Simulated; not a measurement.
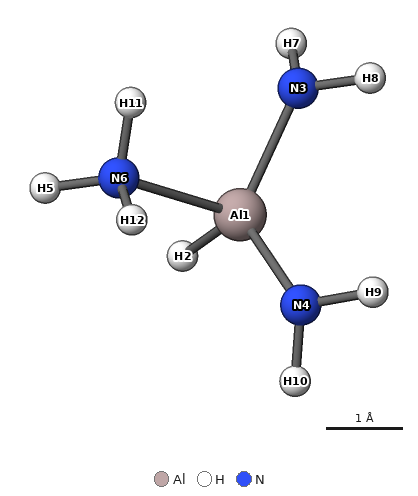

*The structure as given in the input (ball-and-stick view, seen at a tilt; atoms are numbered from 1 in the order of the input). Sticks mark near contacts.*

# Nudged elastic band of AlN$_{3}$H$_{8}$

The run: nudged elastic band of AlN$_{3}$H$_{8}$. Method and program: RKS PBE-D4/def2-SVP.

It belongs to a series of runs on one base structure; here: band between the two ends. Figures and captions count atoms from 1; the log counts them from 0 in places.

**The program's output**
```
Engine: dft, x86_64-unknown-linux-gnu
Functional definition: PBE
  parameter kappa = 0.804
  parameter beta = 0.06672455060314922
  exchange = pbe_x(kappa = kappa, mu = beta*pi^2/3)
  correlation = pbe_c(beta = beta)
1173 factors; their error is unknown
mean field evaluation 1: about -11163.8274 eV, gradient 1.0e2 eV
mean field evaluation 2: about -11069.7116 eV, gradient 1.8e2 eV
mean field evaluation 4: about -11183.8690 eV, gradient 2.2e1 eV
mean field evaluation 8: about -11184.8151 eV, gradient 1.9e-1 eV
mean field evaluation 16: about -11184.7573 eV, gradient 1.9e-4 eV
mean field -11184.75732386 eV, -411.0322503511 hartree, gradient 6.0e-5 eV, S^2 0.000000; 0 other end points of the search recorded, 0 dependent functions left out
the calculation of the forces begins
reference -11184.75736584 eV, -411.0322518937 hartree; 21, 21 occupied and 79, 79 virtual orbitals, 1173 factors
1173 factors; their error is unknown
mean field evaluation 32: about -11184.3349 eV, gradient 9.0e-4 eV
mean field -11184.33488214 eV, -411.0167259043 hartree, gradient 4.5e-5 eV, S^2 0.000000; 0 other end points of the search recorded, 0 dependent functions left out
[... from here on the field's lines of each further geometry are left out, up to the last ...]
NEB iter   1: max|band force component| = 5.219e0 eV/Å  barrier→ = 1.6455 eV  barrier← = 1.2068 eV  Δτ_max = 0.2000 Å  (190 SCF iters)
NEB iter   2: max|band force component| = 1.323e0 eV/Å  barrier→ = 1.1890 eV  barrier← = 0.7503 eV  Δτ_max = 0.1950 Å  (144 SCF iters)
NEB iter   3: max|band force component| = 2.419e0 eV/Å  barrier→ = 1.2704 eV  barrier← = 0.8318 eV  Δτ_max = 0.1001 Å  (150 SCF iters)
NEB iter   4: max|band force component| = 6.841e-1 eV/Å  barrier→ = 1.1135 eV  barrier← = 0.6749 eV  Δτ_max = 0.1975 Å  (137 SCF iters)
NEB iter   5: max|band force component| = 2.775e-1 eV/Å  barrier→ = 1.0890 eV  barrier← = 0.6503 eV  CI = image 3  Δτ_max = 0.1976 Å  (136 SCF iters)
NEB iter   6: max|band force component| = 3.856e-1 eV/Å  barrier→ = 1.0725 eV  barrier← = 0.6338 eV  CI = image 3  Δτ_max = 0.0994 Å  (140 SCF iters)
NEB iter   7: max|band force component| = 1.565e-1 eV/Å  barrier→ = 1.0658 eV  barrier← = 0.6272 eV  CI = image 3  Δτ_max = 0.1687 Å  (142 SCF iters)
NEB iter   8: max|band force component| = 2.300e-1 eV/Å  barrier→ = 1.0626 eV  barrier← = 0.6240 eV  CI = image 3  Δτ_max = 0.0500 Å  (134 SCF iters)
NEB iter   9: max|band force component| = 1.289e-1 eV/Å  barrier→ = 1.0586 eV  barrier← = 0.6199 eV  CI = image 3  Δτ_max = 0.0418 Å  (141 SCF iters)
NEB iter  10: max|band force component| = 8.007e-2 eV/Å  barrier→ = 1.0576 eV  barrier← = 0.6189 eV  CI = image 3  Δτ_max = 0.0279 Å  (142 SCF iters)
the calculation of the forces begins
reference -11184.31648200 eV, -411.0160497117 hartree; 21, 21 occupied and 79, 79 virtual orbitals, 1173 factors
1173 factors; their error is unknown
mean field evaluation 576: about -11183.6999 eV, gradient 4.8e-5 eV
mean field -11183.69988160 eV, -410.9933900649 hartree, gradient 1.5e-5 eV, S^2 0.000000; 1 other end points of the search recorded, 0 dependent functions left out
the calculation of the forces begins
reference -11183.69992497 eV, -410.9933916587 hartree; 21, 21 occupied and 79, 79 virtual orbitals, 1173 factors
NEB iter  11: max|band force component| = 2.613e-2 eV/Å  barrier→ = 1.0562 eV  barrier← = 0.6175 eV  CI = image 3  Δτ_max = 0.0000 Å  (274 SCF iters)
```

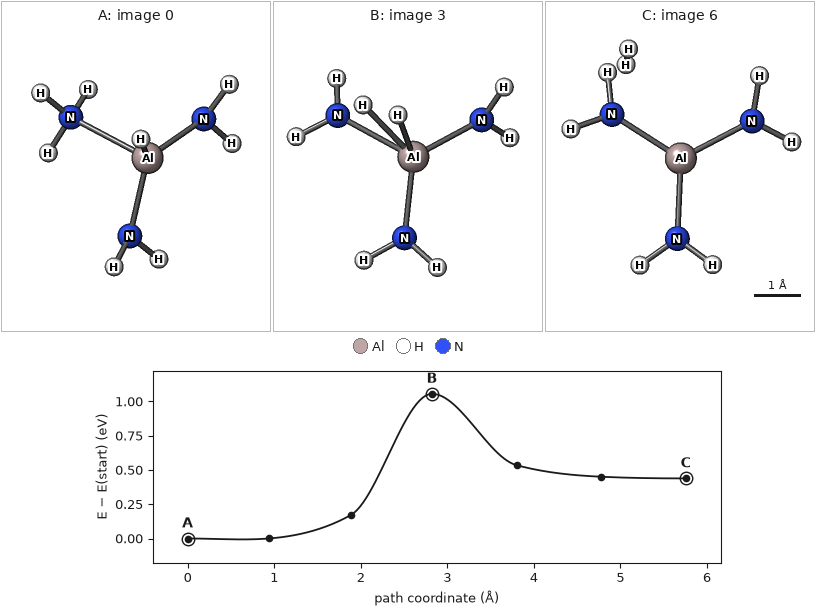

*Images of the last band (counted from 0; ball-and-stick, seen on its broad side) above the energy along the path; the line is a cubic interpolation that uses the forces.*

The highest image is number 3, 1.056 eV above the start and 0.618 eV above the end (the climbing image); the end lies 0.439 eV above the start. The path is 5.75 Å long. The band converged in 11 iterations.

```
Total energy: -11183.90200382 eV, -411.0008179195 hartree
Atom 0 at    -0.102150     0.127208     0.181344 Å, force     0.015276    -0.018398    -0.012659 eV/Å
Atom 1 at     0.781666    -1.218813     1.134233 Å, force    -0.000812    -0.004470     0.009632 eV/Å
Atom 2 at     0.536573     1.798916     0.297425 Å, force     0.006822    -0.009974    -0.011543 eV/Å
Atom 3 at    -1.815968    -0.282540     0.526564 Å, force    -0.006157     0.027135    -0.006840 eV/Å
Atom 4 at     0.981334    -1.372767     0.141690 Å, force    -0.003353     0.005840     0.001679 eV/Å
Atom 5 at     0.793808    -0.896791    -1.175322 Å, force    -0.019851     0.014843     0.020799 eV/Å
Atom 6 at     1.340378     2.156771    -0.222500 Å, force    -0.003350     0.008456     0.005818 eV/Å
Atom 7 at     0.304406     2.446520     1.053213 Å, force    -0.001042    -0.002318     0.002325 eV/Å
Atom 8 at    -2.588680     0.369607     0.377380 Å, force    -0.004609    -0.002349    -0.005781 eV/Å
Atom 9 at    -2.118623    -1.035301     1.146826 Å, force     0.011836    -0.016357     0.008908 eV/Å
Atom 10 at     1.637242    -0.581090    -1.668578 Å, force     0.005136     0.000320    -0.006132 eV/Å
Atom 11 at     0.250012    -1.512021    -1.792178 Å, force     0.000105    -0.002729    -0.006206 eV/Å
Dipole moment:     0.096078     0.016385    -0.257522 e Å
this run last wrote the band of iteration 11 to [file]
```

**The last band as extended XYZ (Å, eV, eV/Å)**
```
12
Properties=species:S:1:pos:R:3:forces:R:3 image=0 energy=-11184.95815
Al    0.0804   -0.0269    0.6771   -0.0093   0.0083  -0.0204
H     0.8620   -0.8331    1.8397    0.0045  -0.0053   0.0057
N     0.6456    1.6560    0.2015    0.0033   0.0029  -0.0001
N    -1.7109   -0.3351    0.4034    0.0006  -0.0050   0.0014
H     1.4236   -1.7813   -0.9830   -0.0089   0.0096   0.0001
N     0.7570   -1.0000   -1.0369    0.0096  -0.0154  -0.0122
H     1.4749    2.0597    0.6482    0.0037  -0.0018   0.0031
H    -0.0325    2.4170    0.0941   -0.0058   0.0041   0.0010
H    -2.3597    0.4513    0.2975   -0.0017   0.0064   0.0008
H    -2.1957   -1.0455    0.9608    0.0016  -0.0028   0.0020
H     1.1643   -0.2420   -1.6057   -0.0030  -0.0031   0.0108
H    -0.1089   -1.3205   -1.4965    0.0053   0.0022   0.0078
12
Properties=species:S:1:pos:R:3:forces:R:3 image=1 energy=-11184.95786
Al    0.0443    0.0069    0.6512    0.0058  -0.0051   0.0157
H     0.7660   -0.8997    1.7849    0.0038   0.0083   0.0222
N     0.5250    1.7219    0.2067    0.0088  -0.0046  -0.0068
N    -1.7302   -0.3758    0.4333   -0.0015  -0.0047  -0.0067
H     1.3934   -1.7621   -0.8331    0.0081  -0.0050  -0.0256
N     0.8059   -0.9428   -1.0378   -0.0026   0.0005   0.0009
H     1.5122    1.9901    0.1287    0.0077  -0.0064   0.0226
H     0.0553    2.4960    0.6887   -0.0136  -0.0014  -0.0204
H    -2.3912    0.3005    0.0388    0.0146  -0.0049  -0.0135
H    -2.2306   -0.9346    1.1306    0.0024   0.0053  -0.0025
H     1.3053   -0.3253   -1.6929   -0.0194   0.0104  -0.0031
H    -0.0554   -1.2754   -1.4990   -0.0141   0.0077   0.0171
12
Properties=species:S:1:pos:R:3:forces:R:3 image=2 energy=-11184.78789
Al   -0.0420    0.0647    0.5178    0.0158  -0.0267   0.1523
H     0.7234   -1.0172    1.4831   -0.0225   0.0822   0.1536
N     0.4787    1.7918    0.2538   -0.0221  -0.0048  -0.0313
N    -1.8169   -0.3043    0.4989    0.0011   0.0102  -0.0202
H     1.2232   -1.6422   -0.4671    0.1041  -0.1196  -0.2570
N     0.8234   -0.9271   -1.0970    0.0069  -0.0127   0.0358
H     1.3633    2.0750   -0.1766    0.0120  -0.0328   0.0169
H     0.2555    2.4875    0.9724   -0.0186   0.0168  -0.0305
H    -2.5524    0.3573    0.2385    0.0156  -0.0138  -0.0548
H    -2.1995   -0.9838    1.1617   -0.0287   0.0213   0.0134
H     1.5831   -0.5108   -1.6523   -0.0226   0.0308   0.0011
H     0.1602   -1.3911   -1.7332   -0.0410   0.0490   0.0209
12
Properties=species:S:1:pos:R:3:forces:R:3 image=3 energy=-11183.90196
Al   -0.1022    0.1272    0.1813    0.0153  -0.0184  -0.0127
H     0.7817   -1.2188    1.1342   -0.0008  -0.0045   0.0096
N     0.5366    1.7989    0.2974    0.0068  -0.0100  -0.0115
N    -1.8160   -0.2825    0.5266   -0.0062   0.0271  -0.0068
H     0.9813   -1.3728    0.1417   -0.0034   0.0058   0.0017
N     0.7938   -0.8968   -1.1753   -0.0199   0.0148   0.0208
H     1.3404    2.1568   -0.2225   -0.0034   0.0085   0.0058
H     0.3044    2.4465    1.0532   -0.0010  -0.0023   0.0023
H    -2.5887    0.3696    0.3774   -0.0046  -0.0023  -0.0058
H    -2.1186   -1.0353    1.1468    0.0118  -0.0164   0.0089
H     1.6372   -0.5811   -1.6686    0.0051   0.0003  -0.0061
H     0.2500   -1.5120   -1.7922    0.0001  -0.0027  -0.0062
12
Properties=species:S:1:pos:R:3:forces:R:3 image=4 energy=-11184.42315
Al   -0.1897    0.2644   -0.1639   -0.0190   0.0286  -0.0701
H     0.9361   -1.4911    1.4339    0.0250  -0.0558   0.0672
N     0.5416    1.8375    0.2634    0.0024   0.0071  -0.0072
N    -1.7520   -0.2301    0.5595    0.0038   0.0373  -0.0079
H     1.0205   -1.5350    0.6576    0.0072  -0.0414   0.1320
N     0.6341   -0.7196   -1.4238   -0.0144   0.0341  -0.0622
H     1.2799    2.3017   -0.2679   -0.0102   0.0315  -0.0072
H     0.3030    2.3915    1.0873    0.0009  -0.0125   0.0004
H    -2.5529    0.3991    0.6350    0.0027   0.0024   0.0481
H    -2.0089   -1.1537    0.9093    0.0247  -0.0275  -0.0566
H     1.5870   -0.5701   -1.7619   -0.0144  -0.0084  -0.0135
H     0.2013   -1.4948   -1.9284   -0.0088   0.0045  -0.0229
12
Properties=species:S:1:pos:R:3:forces:R:3 image=5 energy=-11184.50730
Al   -0.2590    0.4015   -0.2213    0.0054  -0.0068  -0.0127
H     1.3129   -2.0868    1.4697    0.0103  -0.0196   0.0031
N     0.4504    1.9831    0.2116   -0.0032   0.0139   0.0045
N    -1.8053   -0.1376    0.4927   -0.0049   0.0114  -0.0025
H     1.1849   -1.8280    0.7504    0.0055  -0.0116   0.0066
N     0.5999   -0.6689   -1.3767   -0.0095   0.0171   0.0122
H     1.1554    2.4841   -0.3310   -0.0045   0.0031  -0.0068
H     0.2196    2.5145    1.0525   -0.0023   0.0008  -0.0047
H    -2.5214    0.4765    0.8823    0.0024   0.0003   0.0075
H    -2.0929   -1.1119    0.5955   -0.0008  -0.0010  -0.0100
H     1.5796   -0.5741   -1.6496   -0.0010  -0.0061   0.0023
H     0.1757   -1.4525   -1.8759    0.0024  -0.0015   0.0005
12
Properties=species:S:1:pos:R:3:forces:R:3 image=6 energy=-11184.51948
Al   -0.3069    0.4899   -0.1859    0.0277  -0.0179  -0.0152
H     1.6248   -2.6468    1.2101   -0.0043  -0.0031  -0.0010
N     0.3525    2.1144    0.1630   -0.0070  -0.0107   0.0009
N    -1.8818   -0.0214    0.4844   -0.0066   0.0061   0.0045
H     1.3673   -2.1670    0.6595    0.0034   0.0061  -0.0025
N     0.6307   -0.6551   -1.2027   -0.0171   0.0245   0.0272
H     1.0703    2.5902   -0.3853    0.0016  -0.0007  -0.0039
H     0.0680    2.7065    0.9450   -0.0022  -0.0063  -0.0064
H    -2.6062    0.6072    0.8350    0.0111  -0.0135  -0.0052
H    -2.1809   -0.9913    0.5980    0.0001   0.0095  -0.0010
H     1.6204   -0.5588   -1.4372   -0.0079  -0.0016   0.0028
H     0.2418   -1.4681   -1.6837    0.0011   0.0075  -0.0001
```

This output came from the following input.

**Input file**
```yaml
crystal:
  periodic: [false, false, false]
  atoms:
    - { symbol: Al, position_ang: [0.080354, -0.026894, 0.67705] }
    - { symbol: H, position_ang: [0.861959, -0.833056, 1.839678] }
    - { symbol: "N", position_ang: [0.645605, 1.655971, 0.201525] }
    - { symbol: "N", position_ang: [-1.710883, -0.335078, 0.403438] }
    - { symbol: H, position_ang: [1.423606, -1.781269, -0.983027] }
    - { symbol: "N", position_ang: [0.757023, -0.999961, -1.036942] }
    - { symbol: H, position_ang: [1.474946, 2.059672, 0.648193] }
    - { symbol: H, position_ang: [-0.032507, 2.416999, 0.094129] }
    - { symbol: H, position_ang: [-2.359738, 0.451253, 0.297491] }
    - { symbol: H, position_ang: [-2.195723, -1.045453, 0.960835] }
    - { symbol: H, position_ang: [1.164299, -0.242015, -1.605742] }
    - { symbol: H, position_ang: [-0.108942, -1.320471, -1.49653] }
basis:
  gaussian: { orbitals: def2-SVP }
hamiltonian:
  xc: pbe
  dispersion: d4
neb:
  order_check: false
  images: 5
  f_tol: 0.05
  max_iterations: 60
  final_atoms:
    - { symbol: Al, position_ang: [-0.30685072, 0.48991761, -0.18592251] }
    - { symbol: H, position_ang: [1.62481929, -2.64677877, 1.21009214] }
    - { symbol: "N", position_ang: [0.35251631, 2.11437574, 0.16303861] }
    - { symbol: "N", position_ang: [-1.88184861, -0.02141804, 0.48436825] }
    - { symbol: H, position_ang: [1.36726981, -2.16700486, 0.65946422] }
    - { symbol: "N", position_ang: [0.63072861, -0.65512867, -1.20269284] }
    - { symbol: H, position_ang: [1.0703442, 2.59020365, -0.38534793] }
    - { symbol: H, position_ang: [0.06802452, 2.70650949, 0.94499693] }
    - { symbol: H, position_ang: [-2.60624418, 0.60723348, 0.83497435] }
    - { symbol: H, position_ang: [-2.18090025, -0.99134447, 0.59795384] }
    - { symbol: H, position_ang: [1.62035386, -0.55877114, -1.43717502] }
    - { symbol: H, position_ang: [0.24178615, -1.46809601, -1.68365203] }
  initial_path:
    images:
      - { positions_ang: [[0.080354, -0.026894, 0.67705], [0.861959, -0.833056, 1.839678], [0.645605, 1.655971, 0.201525], [-1.710883, -0.335078, 0.403438], [1.423606, -1.781269, -0.983027], [0.757023, -0.999961, -1.036942], [1.474946, 2.059672, 0.648193], [-0.032507, 2.416999, 0.094129], [-2.359738, 0.451253, 0.297491], [-2.195723, -1.045453, 0.960835], [1.164299, -0.242015, -1.605742], [-0.108942, -1.320471, -1.49653]] }
      - { positions_ang: [[-0.01198244, 0.0704766, 0.53936415], [0.9191993, -0.92096698, 1.58117606], [0.61156007, 1.72906198, 0.26542745], [-1.77068959, -0.28340302, 0.45810933], [1.29730929, -1.59577357, -0.62630038], [0.77031283, -1.02385057, -1.10057367], [1.46226885, 2.08353449, 0.43035936], [0.0462796, 2.49494262, 0.3770405], [-2.44627309, 0.43746206, 0.51189889], [-2.21679241, -1.06857734, 0.79285694], [1.30402626, -0.42913915, -1.67156309], [0.03478032, -1.49406912, -1.55769755]] }
      - { positions_ang: [[-0.10431888, 0.16784719, 0.40167831], [0.97643961, -1.00887795, 1.32267411], [0.57751513, 1.80215295, 0.3293299], [-1.83049618, -0.23172803, 0.51278066], [1.17101258, -1.41027815, -0.26957375], [0.78360267, -1.04774013, -1.16420534], [1.44959171, 2.10739698, 0.21252572], [0.1250662, 2.57288625, 0.65995201], [-2.53280818, 0.42367112, 0.72630677], [-2.23786183, -1.09170168, 0.62487889], [1.44375352, -0.6162633, -1.73738417], [0.17850265, -1.66766724, -1.6188651]] }
      - { positions_ang: [[-0.19665532, 0.26521779, 0.26399246], [1.03367991, -1.09678893, 1.06417217], [0.5434702, 1.87524393, 0.39323235], [-1.89030277, -0.18005305, 0.56745199], [1.04471587, -1.22478272, 0.08715287], [0.7968925, -1.0716297, -1.227837], [1.43691456, 2.13125946, -0.00530793], [0.20385281, 2.65082987, 0.94286351], [-2.61934328, 0.40988018, 0.94071466], [-2.25893124, -1.11482602, 0.45690083], [1.58348078, -0.80338745, -1.80320526], [0.32222497, -1.84126536, -1.68003265]] }
      - { positions_ang: [[-0.23338712, 0.34011773, 0.1140208], [1.23072637, -1.61345221, 1.11281216], [0.4798189, 1.95495454, 0.3165011], [-1.88748471, -0.12717472, 0.53975741], [1.15223385, -1.53885677, 0.27792332], [0.74150454, -0.93279602, -1.21945562], [1.31472444, 2.28424086, -0.13198793], [0.15857671, 2.66938975, 0.94357465], [-2.61497691, 0.47566461, 0.90546789], [-2.23292091, -1.0736655, 0.5039185], [1.59577181, -0.72184868, -1.68119518], [0.29541203, -1.71687558, -1.68123911]] }
      - { positions_ang: [[-0.27011892, 0.41501767, -0.03595085], [1.42777283, -2.13011549, 1.16145215], [0.4161676, 2.03466514, 0.23976985], [-1.88466666, -0.07429638, 0.51206283], [1.25975183, -1.85293082, 0.46869377], [0.68611657, -0.79396235, -1.21107423], [1.19253432, 2.43722225, -0.25866793], [0.11330062, 2.68794962, 0.94428579], [-2.61061054, 0.54144905, 0.87022112], [-2.20691058, -1.03250499, 0.55093617], [1.60806283, -0.64030991, -1.5591851], [0.26859909, -1.59248579, -1.68244557]] }
      - { positions_ang: [[-0.30685072, 0.48991761, -0.18592251], [1.62481929, -2.64677877, 1.21009214], [0.35251631, 2.11437574, 0.16303861], [-1.88184861, -0.02141804, 0.48436825], [1.36726981, -2.16700486, 0.65946422], [0.63072861, -0.65512867, -1.20269284], [1.0703442, 2.59020365, -0.38534793], [0.06802452, 2.70650949, 0.94499693], [-2.60624418, 0.60723348, 0.83497435], [-2.18090025, -0.99134447, 0.59795384], [1.62035386, -0.55877114, -1.43717502], [0.24178615, -1.46809601, -1.68365203]] }
```

Command:
```bash
dft run input.yaml --threads 2 --pin off --max-ram 3072MiB --backend cpu --events-out ev --progress --plain --runs-dir out
```

**Key numbers**

```json
{"quantity": "outcome", "value": "converged"}
{"quantity": "highest image above the start", "value": "1.056 eV"}
{"quantity": "highest image above the end", "value": "0.618 eV"}
{"quantity": "hardware", "value": "2 threads of Intel Xeon @ 2.90GHz (Ice Lake), 16 GiB of memory available, shared host"}
{"quantity": "wall time", "value": "73 s (CPU time 2.3 min)"}
{"quantity": "peak memory", "value": "0.2 GiB"}
```

**Notes**

Whether the highest image is a saddle point, and of what order, was not checked.
